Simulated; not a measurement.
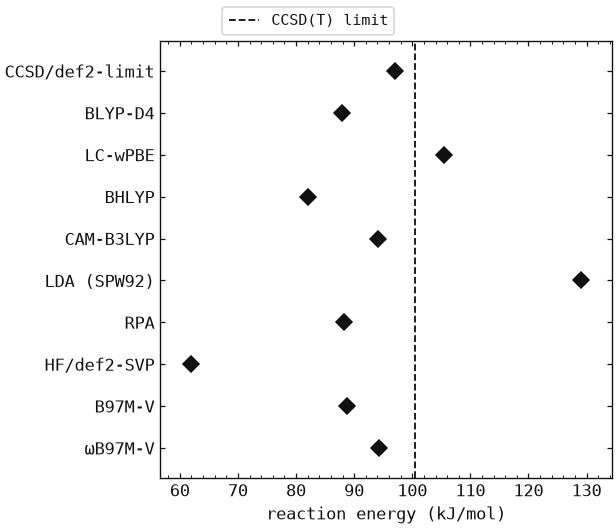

Electronic reaction energy of SiNH₃Cl₂ (N[SiH](Cl)Cl) + SiH₃ ([SiH3]) [doublet] → SiNH₂Cl₂ ([NH][SiH](Cl)Cl) [doublet] + SiH₄ ([SiH4]) (SMILES in brackets) at several levels (functionals in def2-TZVPP unless a basis is named), isolated molecules at PBE0-D4 triple-zeta geometries, minima by their frequencies, no zero-point or thermal terms. The line is frozen-core CCSD(T) at the basis limit (MP2 extrapolated from triple and quadruple zeta, plus CCSD(T) less MP2 in a smaller set). RPA holds a correlation term that converges slowly with the basis, so part of the distance to the limit is basis error. No dispersion term is added to LC-wPBE, BHLYP and CAM-B3LYP. The distance of HF/def2-SVP to the limit includes basis error. The limit lies 4.3 kJ/mol from CCSD(T)/def2-TZVPP, so the line itself is uncertain by a part of that.

Which level comes closest to the line (CCSD(T) limit), and which misses most?

Answer. Closest CCSD/def2-limit (97.0 kJ/mol), against 100.6 kJ/mol; farthest HF/def2-SVP (61.9 kJ/mol).

Give the values.

Answer.
| level | kJ/mol | less CCSD(T) limit |
| --- | --- | --- |
| CCSD/def2-limit | 97.0 | −3.5 |
| BLYP-D4 | 87.9 | −12.7 |
| LC-wPBE | 105.4 | 4.9 |
| BHLYP | 82.0 | −18.5 |
| CAM-B3LYP | 94.0 | −6.5 |
| LDA (SPW92) | 129.1 | 28.5 |
| RPA | 88.3 | −12.3 |
| HF/def2-SVP | 61.9 | −38.6 |
| B97M-V | 88.8 | −11.8 |
| ωB97M-V | 94.4 | −6.2 |
| CCSD(T) limit | 100.6 | 0.0 |
